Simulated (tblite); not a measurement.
# Nudged elastic band, with input and output: CH₇F₃NPSi₂

CH₇F₃NPSi₂, computed with GFN2-xTB climbing-image nudged elastic band, gas phase (tblite 0.8.0).

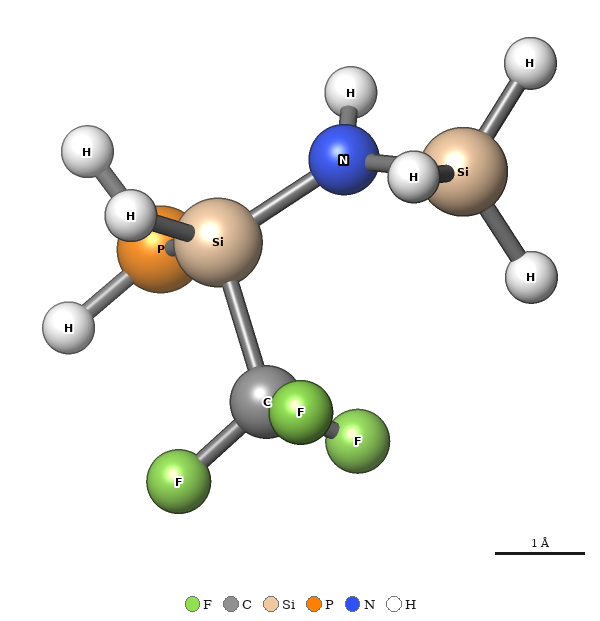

*The structure as given in the input (ball-and-stick view, seen at a tilt).*

The input
```
{"job": {"kind": "neb", "xc": "GFN2-xTB", "basis": "xTB", "atoms": [0, 1, 4, 6], "turn": 120}, "charge": 0, "multiplicity": 1}
F     -2.591843    -0.765937     1.083576
C     -1.324417    -0.931967     0.646828
F     -1.417699    -1.595915    -0.519799
F     -0.747027    -1.787218     1.515414
Si    -0.363173     0.747229     0.501041
P     -1.535829     1.996904    -0.925971
N      1.140595     0.330155    -0.207403
Si     2.129985    -1.109304     0.001586
H     -0.240751     1.166276     1.905639
H     -1.059053     3.200836    -0.433997
H     -2.679280     2.048927    -0.145779
H      1.529082     1.021803    -0.827471
H      3.386541    -0.753359    -0.657331
H      1.472627    -2.238850    -0.646651
H      2.295828    -1.321593     1.436575
```

The first line tells a small driver script what to run in tblite; the rest is the geometry in Å.

Run on 1 CPU thread, shared host.

Launched with:
```bash
OMP_NUM_THREADS=1 python <driver script> task.json out
```

The program's output
```
image   E - E0 / eV
  0      -0.0000
  1       0.0111
  2       0.0300
  3       0.0422
  4       0.0419
  5       0.0328
  6       0.0196
  7       0.0059
  8       0.0000
```

Key numbers

```csv
quantity,value
outcome,converged
forward barrier,0.042 eV
wall time,2.7 s
peak memory,0.19 GiB
```

Hardware used: one thread of Intel Xeon Platinum 8581C. The machine was shared with other jobs.
